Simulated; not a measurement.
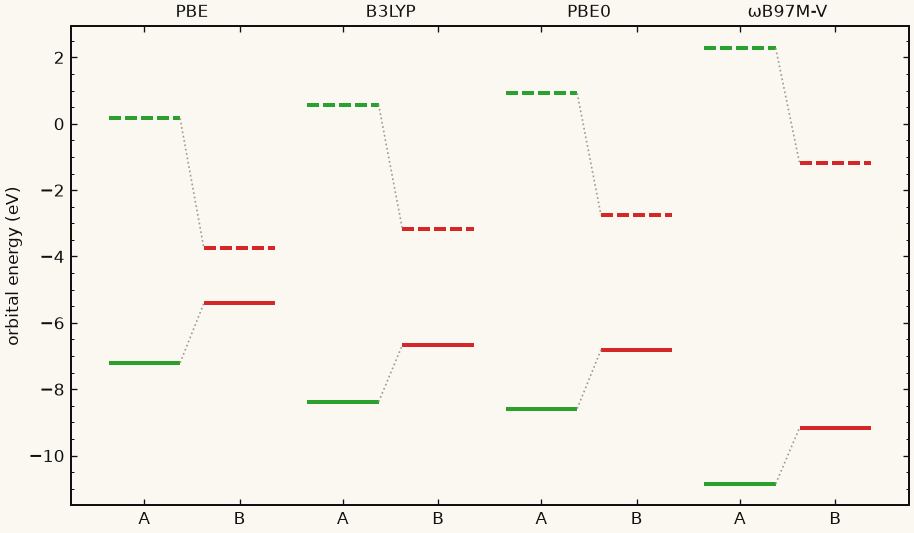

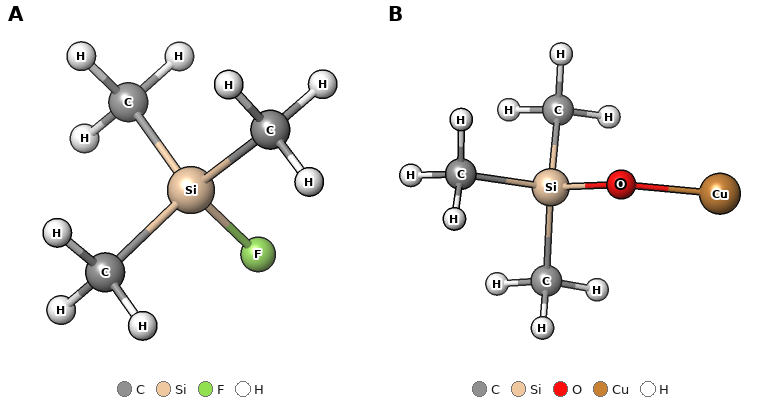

One change: A, C₃H₉FSi (SMILES C[Si](C)(C)F), becomes B, C₃H₉CuOSi (SMILES C[Si](C)(C)[O][Cu]). F on Si is replaced by CuO (bound through O). HOMO (solid) and LUMO (dashed) computed in def2-TZVPP at PBE0-D4/def2-TZVP geometries, both minima by their frequencies, gas phase. Empty levels above zero depend strongly on the basis.

Question: What does the change do to HOMO and LUMO?

Answer: PBE: the HOMO rises by 1.80 eV, the LUMO falls by 3.91 eV, and the separation goes from 7.36 to 1.65 eV. B3LYP: the HOMO rises by 1.72 eV, the LUMO falls by 3.76 eV, and the separation goes from 8.95 to 3.48 eV. PBE0: the HOMO rises by 1.77 eV, the LUMO falls by 3.68 eV, and the separation goes from 9.50 to 4.06 eV. ωB97M-V: the HOMO rises by 1.68 eV, the LUMO falls by 3.46 eV, and the separation goes from 13.12 to 7.98 eV.

Question: Do the functionals agree on the effect?

Answer: They agree on the direction for both levels; the HOMO shift lies between 1.68 and 1.80 eV and the LUMO shift between −3.91 and −3.46 eV, while the separations themselves differ by up to 6.3 eV between functionals.
